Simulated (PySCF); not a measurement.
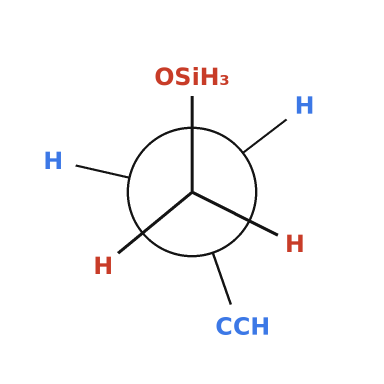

A Newman projection along the Si–Si bond, silicon in front; angles are drawn as computed, but eclipsed bonds slightly apart. Geometry: a frame of a GFN2-xTB molecular-dynamics simulation, not a minimum.

Which molecule is it?

Answer. C2H8OSi3, C#C[SiH2][SiH2]O[SiH3]

What is the torsion angle from the front OSiH3 to the back CCH? The sign is positive where the front bond must turn clockwise to cover the back bond.

Answer. 161°, antiperiplanar (anti). The conformation about this bond is staggered.

Cost: the PBE0/pcSseg-1 NMR shielding run behind this (14 atoms in its input) needed 48 s (wall time) on one thread (processor not recorded).
